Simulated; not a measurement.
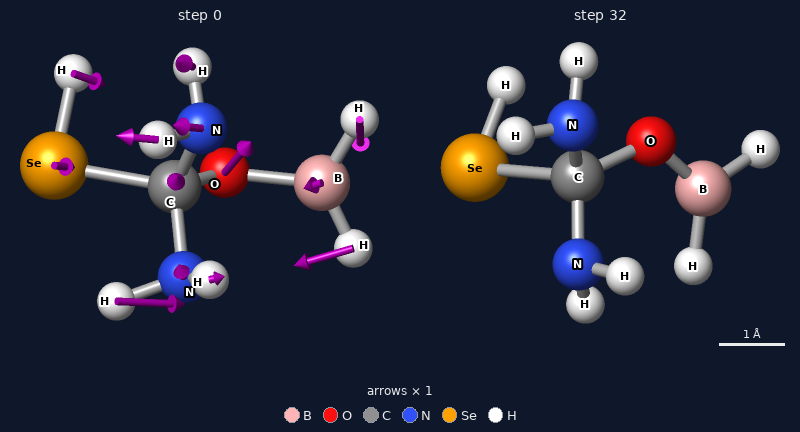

The structure of CH7BN2OSe before (left) and after (right) a relaxation, at one scale. The purple arrows give the displacements, at their true length.

Style: ball-and-stick. Shown at a tilt.

The run was meant to prepare an end point of a later path (inversion) calculation, from a guessed geometry; whether the relaxed structure still is that end point isn't judged here.

Theory: RKS PBE-D4/def2-SVP.

Input
```yaml
crystal:
  periodic: [false, false, false]
  atoms:
    - { symbol: B, position_ang: [0.12, -1.8596, -0.6347] }
    - { symbol: O, position_ang: [-0.8699, -0.7052, -0.3839] }
    - { symbol: C, position_ang: [-0.2601, 0.4108, 0.2201] }
    - { symbol: "N", position_ang: [0.3078, 0.0952, 1.5864] }
    - { symbol: "N", position_ang: [0.8954, 0.8998, -0.5936] }
    - { symbol: Se, position_ang: [-1.5651, 1.8431, 0.394] }
    - { symbol: H, position_ang: [0.2492, -2.6627, 0.1637] }
    - { symbol: H, position_ang: [0.6801, -1.8586, -1.6861] }
    - { symbol: H, position_ang: [-0.12144, 0.87165, 2.26246] }
    - { symbol: H, position_ang: [1.2954, 0.18372, 1.64144] }
    - { symbol: H, position_ang: [1.2583, 1.7762, -0.1095] }
    - { symbol: H, position_ang: [0.55, 1.1831, -1.5026] }
    - { symbol: H, position_ang: [-1.9202, 1.8054, -1.1259] }
basis:
  gaussian: { orbitals: def2-SVP }
hamiltonian:
  xc: pbe
  dispersion: d4
relax:
  f_tol: 0.015
  max_steps: 40
```

Command:
```bash
dft run input.yaml --threads 2 --pin off --max-ram 3072MiB --backend cpu --events-out ev --progress --plain --runs-dir out
```

> Summarise the run.

The atom that moves furthest after the best rigid fit is H9 (1.25 Å). Largest moves by element: H 1.25 Å, O 1.08 Å, N 0.68 Å, Se 0.54 Å, C 0.48 Å, B 0.36 Å. Near-neighbour distances that change, for instance: B1–O2 1.541 → 1.352 Å, C3–Se6 1.945 → 2.070 Å, C3–N4 1.513 → 1.413 Å, N4–H9 1.115 → 1.024 Å. Bond angles that change, for instance: B1–O2–C3 112.7° → 124.0°, C3–N4–H9 104.9° → 112.8°, N5–C3–Se6 109.0° → 116.5°. Among other motions, groups turn about O2–C3 by about 90°, B1–O2 by about 90°. The energy falls by 1.878 eV in 29 accepted moves (32 points after the start). Largest force component: 4 eV/Å at the start, 0.01 eV/Å at the end. The line search rejected the trial steps at points 14, 20, 28 of the run, counted from 0. Cost: 80 s on 2 threads of Intel(R) Xeon(R) Platinum 8488C (Sapphire Rapids), on a shared host, peak memory 0.22 GiB.
